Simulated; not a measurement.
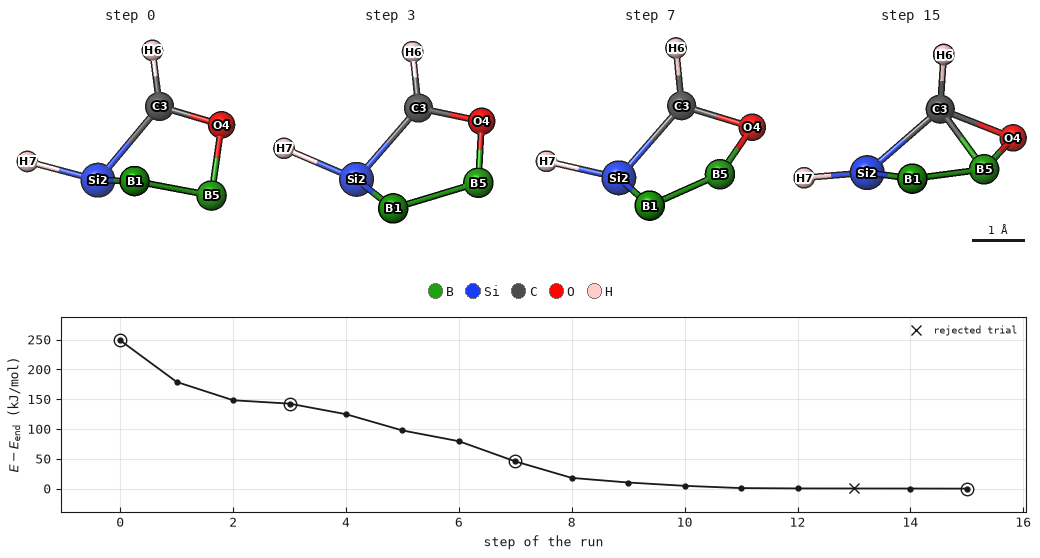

Frames of a relaxation of CH2B2OSi, marked on the history of the run. Style: ball-and-stick. Shown from a free direction.



These are results of RKS PBE-D4/def2-SVP, not measurements.

Input file:
```yaml
crystal:
  periodic: [false, false, false]
  atoms:
    - {symbol: B, position_ang: [-0.469541, -1.167901, -0.642515]}
    - {symbol: Si, position_ang: [-0.886469, -0.925055, 1.205219]}
    - {symbol: C, position_ang: [0.742202, -0.112682, 0.770301]}
    - {symbol: O, position_ang: [0.671324, 0.766835, -0.188670]}
    - {symbol: B, position_ang: [-0.586185, 0.423889, -0.892207]}
    - {symbol: H, position_ang: [1.749674, -0.258861, 1.170062]}
    - {symbol: H, position_ang: [-0.804275, -2.038333, 2.082862]}
basis:
  gaussian: {orbitals: def2-SVP}
hamiltonian: {xc: pbe, dispersion: d4}
relax: {f_tol: 0.03, max_steps: 250}
```

Launched with:
```bash
dft run in.yaml --threads 2 --pin off --events-out ev --progress --plain --max-ram 4352MiB
```

What happens along the run?

Answer. After 14 accepted moves (15 points after the start) the energy has fallen by 248.6 kJ/mol. Largest force component: 3.4 eV/Å at the start, 0.014 eV/Å at the end. The line search rejected the trial step at point 13 of the run, counted from 0. O4 moves most after the best rigid fit: 0.62 Å. By element the largest moves are O 0.62 Å, H 0.53 Å, B 0.53 Å, Si 0.37 Å, C 0.08 Å. Near-neighbour distances that change, for instance: C3–B5 2.195 → 1.673 Å, C3–O4 1.303 → 1.522 Å, O4–B5 1.481 → 1.340 Å, Si2–H7 1.420 → 1.505 Å. Among the angles between lasting bonds that change: B1–B5–O4 95.4° → 141.8°, B1–Si2–H7 119.1° → 152.9°, C3–O4–B5 103.9° → 71.2°. From step 0 to 3: B1 moves most (0.53 Å), energy −106.0 kJ/mol. From step 3 to 7: O4 moves most (0.51 Å), energy −96.9 kJ/mol. From step 7 to 15: B1 moves most (0.49 Å), energy −45.7 kJ/mol.

Run time: the run behind this (7 atoms in its input) needed 22 s on 2 threads of AMD EPYC 7R32. The host was shared, so the time is rough. The program was a development build.
